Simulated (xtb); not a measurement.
CH$_{7}$BOSi: geometry relaxation (part 1 of 3)

System: CH$_{7}$BOSi.
Method: GFN2-xTB (xtb 6.7.1).

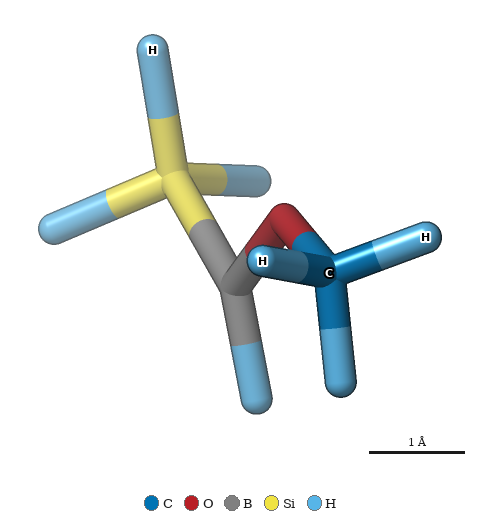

**Figure 1.** The structure as given in the input (stick view, seen at an oblique angle). Bond lengths as drawn: B–H 1.21 Å, B–O 1.41 Å, B–Si 2.03 Å, C–H 1.09 to 1.15 Å, C–O 1.35 Å and H–Si 1.41 to 1.45 Å.

Input file (mol.xyz):
```
11
CH7BOSi
C     -1.630840     1.222510    -0.575290
O     -0.405200     0.796780    -0.190940
B     -0.054880    -0.548280     0.030330
Si     1.867490    -0.862700     0.583810
H     -1.630460     1.527220    -1.629010
H     -1.941030     1.951470     0.171510
H     -2.439980     0.404550    -0.538620
H     -0.903340    -1.392660     0.192090
H      2.024560    -1.223370     1.967960
H      2.390710    -2.016350    -0.130150
H      2.712050     0.231370     0.302470
```

Run on 1 thread of Intel Xeon @ 2.70GHz, 189 GiB of memory available, shared host.

Launch command:
```bash
xtb --ohess loose --uhf 0 -P 1 -- mol.xyz > run.log 2> xtb.err
```

What the program printed:
```
* xtb version 6.7.1
   ID    Z sym.   atoms
    1    6 C      1
    2    8 O      2
    3    5 B      3
    4   14 Si     4
    5    1 H      5-11

           -------------------------------------------------
          |                Calculation Setup                |
           -------------------------------------------------

          program call               : xtb --ohess loose --uhf 0 -P 1 -- mol.xyz
          coordinate file            : mol.xyz
          omp threads                :                     1

           -------------------------------------------------
          |                 G F N 2 - x T B                 |
           -------------------------------------------------

      * Hamiltonian:
        H0-scaling (s, p, d)           1.850000    2.230000    2.230000
        zeta-weighting                 0.500000
      * Dispersion:
        s8                             2.700000
        a1                             0.520000
        a2                             5.000000
        s9                             5.000000
      * Repulsion:
        kExp                           1.500000    1.000000
        rExp                           1.000000
      * Coulomb:
        alpha                          2.000000
        third order                    shell-resolved
        anisotropic                    true
        a3                             3.000000
        a5                             4.000000
        cn-shift                       1.200000
        cn-exp                         4.000000
        max-rad                        5.000000

          ...................................................
          :                      SETUP                      :
          :.................................................:
          :  # basis functions                  29          :
          :  # atomic orbitals                  28          :
          :  # shells                           16          :
          :  # electrons                        24          :
          :  max. iterations                   250          :
          :  Hamiltonian                  GFN2-xTB          :
          :  restarted?                      false          :
          :  GBSA solvation                  false          :
          :  PC potential                    false          :
          :  electronic temp.          300.0000000     K    :
          :  accuracy                    1.0000000          :
          :  -> integral cutoff          0.2500000E+02      :
          :  -> integral neglect         0.1000000E-07      :
          :  -> SCF convergence          0.1000000E-05 Eh   :
          :  -> wf. convergence          0.1000000E-03 e    :
          :  Broyden damping             0.4000000          :
          :  net charge                          0          :
          :  unpaired electrons                  0          :
          ...................................................

 iter      E             dE          RMSdq      gap      omega  full diag
   1    -12.6617547 -0.126618E+02  0.798E+00    4.03       0.0  T
   2    -12.8132762 -0.151522E+00  0.577E+00    3.01       1.0  T
   3    -12.8381219 -0.248457E-01  0.317E+00    3.48       1.0  T
   4    -12.8334642  0.465774E-02  0.261E+00    3.18       1.0  T
   5    -12.8537965 -0.203323E-01  0.110E+00    3.37       1.0  T
   6    -12.8560947 -0.229818E-02  0.331E-01    3.43       1.0  T
   7    -12.8562201 -0.125417E-03  0.120E-01    3.44       1.0  T
   8    -12.8562440 -0.239308E-04  0.382E-02    3.44       1.0  T
   9    -12.8562467 -0.272421E-05  0.666E-03    3.45       4.5  T
  10    -12.8562468 -0.509658E-07  0.266E-03    3.45      11.3  T
  11    -12.8562468 -0.297279E-08  0.443E-04    3.45      68.0  T
  12    -12.8562468  0.349351E-09  0.394E-04    3.45      76.6  T

   *** convergence criteria satisfied after 12 iterations ***

         #    Occupation            Energy/Eh            Energy/eV
      -------------------------------------------------------------
         1        2.0000           -0.7045613             -19.1721
       ...           ...                  ...                  ...
         6        2.0000           -0.5396934             -14.6858
         7        2.0000           -0.4719313             -12.8419
         8        2.0000           -0.4454176             -12.1204
         9        2.0000           -0.4351584             -11.8413
        10        2.0000           -0.4168430             -11.3429
        11        2.0000           -0.4135323             -11.2528
        12        2.0000           -0.3658348              -9.9549 (HOMO)
        13                         -0.2392180              -6.5095 (LUMO)
        14                         -0.1628040              -4.4301
        15                         -0.1492184              -4.0604
        16                         -0.1437901              -3.9127
        17                         -0.0783952              -2.1332
       ...                                ...                  ...
        28                          0.8298851              22.5823
      -------------------------------------------------------------
                  HL-Gap            0.1266169 Eh            3.4454 eV
             Fermi-level           -0.3025264 Eh           -8.2322 eV

 SCC (total)                   0 d,  0 h,  0 min,  0.009 sec
 SCC setup                      ...        0 min,  0.000 sec (  1.477%)
 Dispersion                     ...        0 min,  0.000 sec (  0.887%)
 classical contributions        ...        0 min,  0.000 sec (  0.275%)
 integral evaluation            ...        0 min,  0.001 sec ( 14.514%)
 iterations                     ...        0 min,  0.004 sec ( 50.276%)
 molecular gradient             ...        0 min,  0.003 sec ( 30.611%)
 printout                       ...        0 min,  0.000 sec (  1.827%)

         :::::::::::::::::::::::::::::::::::::::::::::::::::::
         ::                     SUMMARY                     ::
         :::::::::::::::::::::::::::::::::::::::::::::::::::::
         :: total energy             -12.742731766729 Eh    ::
         :: gradient norm              0.112146738955 Eh/a0 ::
         :: HOMO-LUMO gap              3.445420803182 eV    ::
         ::.................................................::
         :: SCC energy               -12.856244038846 Eh    ::
         :: -> isotropic ES            0.039870993252 Eh    ::
         :: -> anisotropic ES          0.004461543379 Eh    ::
         :: -> anisotropic XC          0.001654375538 Eh    ::
         :: -> dispersion             -0.005092697758 Eh    ::
         :: repulsion energy           0.113512272117 Eh    ::
         :: add. restraining           0.000000000000 Eh    ::
         :: total charge               0.000000000000 e     ::
         :::::::::::::::::::::::::::::::::::::::::::::::::::::

      -----------------------------------------------------------
     |                   =====================                   |
     |                        A N C O P T                        |
     |                   =====================                   |
     |               Approximate Normal Coordinate               |
     |                Rational Function Optimizer                |
      -----------------------------------------------------------
      -----------------------------------------------------------
     |                   =====================                   |
     |                        A N C O P T                        |
     |                   =====================                   |
     |               Approximate Normal Coordinate               |
     |                Rational Function Optimizer                |
      -----------------------------------------------------------

          ...................................................
          :                      SETUP                      :
          :.................................................:
          :   optimization level             loose          :
          :   max. optcycles                   200          :
          :   ANC micro-cycles                  20          :
          :   degrees of freedom                27          :
          :.................................................:
          :   RF solver                   davidson          :
          :   write xtbopt.log                true          :
          :   linear?                        false          :
          :   energy convergence         0.5000000E-04 Eh   :
          :   grad. convergence          0.4000000E-02 Eh/α :
          :   maxmium RF displ.          1.0000000          :
          :   Hlow (freq-cutoff)         0.1000000E-01      :
          :   Hmax (freq-cutoff)         5.0000000          :
          :   S6 in model hess.         20.0000000          :
          ...................................................

generating ANC from exact Hessian ...
Using Lindh-Hessian (1995)
 Shifting diagonal of input Hessian by    9.0932335035737635E-003
 Lowest  eigenvalues of input Hessian
    0.000000    0.000000    0.000000    0.000000    0.000000    0.000000
    0.010000    0.010802    0.012843    0.015210    0.020397    0.021826
    0.027282    0.033342    0.039357    0.041547    0.059741    0.072454
 Highest eigenvalues
    0.688718    0.723706    0.966119    1.143702    1.204376    1.733936

........................................................................
.............................. CYCLE    1 ..............................
........................................................................

 iter      E             dE          RMSdq      gap      omega  full diag
   1    -12.8562468 -0.128562E+02  0.786E-05    3.45       0.0  T
   2    -12.8562468 -0.171880E-10  0.547E-05    3.45     551.6  T
   3    -12.8562468 -0.145270E-10  0.205E-05    3.45    1468.3  T
     SCC iter.                  ...        0 min,  0.002 sec
     gradient                   ...        0 min,  0.003 sec
 * total energy  :   -12.7427318 Eh     change       -0.4217036E-09 Eh
   gradient norm :     0.1121466 Eh/α   predicted     0.0000000E+00 (-100.00%)
   displ. norm   :     0.3449445 α      lambda       -0.2058467E-01
   maximum displ.:     0.1571219 α      in ANC's #11, #4, #5, ...

........................................................................
.............................. CYCLE    2 ..............................
........................................................................

 iter      E             dE          RMSdq      gap      omega  full diag
   1    -12.8671022 -0.128671E+02  0.101E+00    3.68       0.0  T
   2    -12.8671596 -0.574018E-04  0.624E-01    3.67       1.0  T
   3    -12.8671706 -0.110238E-04  0.789E-02    3.66       1.0  T
   4    -12.8671742 -0.358016E-05  0.404E-02    3.67       1.0  T
   5    -12.8671781 -0.390880E-05  0.191E-02    3.67       1.6  T
   6    -12.8671783 -0.201928E-06  0.670E-03    3.67       4.5  T
   7    -12.8671783 -0.489413E-07  0.198E-03    3.67      15.2  T
   8    -12.8671783 -0.141820E-08  0.498E-04    3.67      60.5  T
   9    -12.8671783 -0.431815E-10  0.268E-04    3.67     112.5  T
     SCC iter.                  ...        0 min,  0.003 sec
     gradient                   ...        0 min,  0.003 sec
 * total energy  :   -12.7550664 Eh     change       -0.1233459E-01 Eh
   gradient norm :     0.0553946 Eh/α   predicted    -0.1151698E-01 (  -6.63%)
   displ. norm   :     0.2822772 α      lambda       -0.8314593E-02
   maximum displ.:     0.1263340 α      in ANC's #5, #11, #14, ...

........................................................................
.............................. CYCLE    3 ..............................
........................................................................

 iter      E             dE          RMSdq      gap      omega  full diag
   1    -12.8781156 -0.128781E+02  0.812E-01    3.82       0.0  T
   2    -12.8782169 -0.101356E-03  0.502E-01    3.81       1.0  T
   3    -12.8782292 -0.122448E-04  0.118E-01    3.79       1.0  T
   4    -12.8782310 -0.185639E-05  0.375E-02    3.80       1.0  T
   5    -12.8782313 -0.293560E-06  0.239E-02    3.80       1.3  T
   6    -12.8782320 -0.681135E-06  0.499E-03    3.80       6.0  T
   7    -12.8782320 -0.263200E-07  0.257E-03    3.80      11.7  T
   8    -12.8782320 -0.528524E-08  0.598E-04    3.80      50.4  T
   9    -12.8782320 -0.434460E-09  0.278E-04    3.80     108.3  T
     SCC iter.                  ...        0 min,  0.003 sec
     gradient                   ...        0 min,  0.002 sec
 * total energy  :   -12.7565254 Eh     change       -0.1459080E-02 Eh
   gradient norm :     0.0281405 Eh/α   predicted    -0.4488552E-02 ( 207.63%)
   displ. norm   :     0.1306457 α      lambda       -0.2631032E-02
   maximum displ.:     0.0644934 α      in ANC's #11, #4, #5, ...

........................................................................
.............................. CYCLE    4 ..............................
........................................................................
```

Time and hardware: the xtb run behind this (11 atoms in its input) took 0.52 s on one thread of Intel Xeon at 2.7 GHz. The machine was shared, so the time is rough.
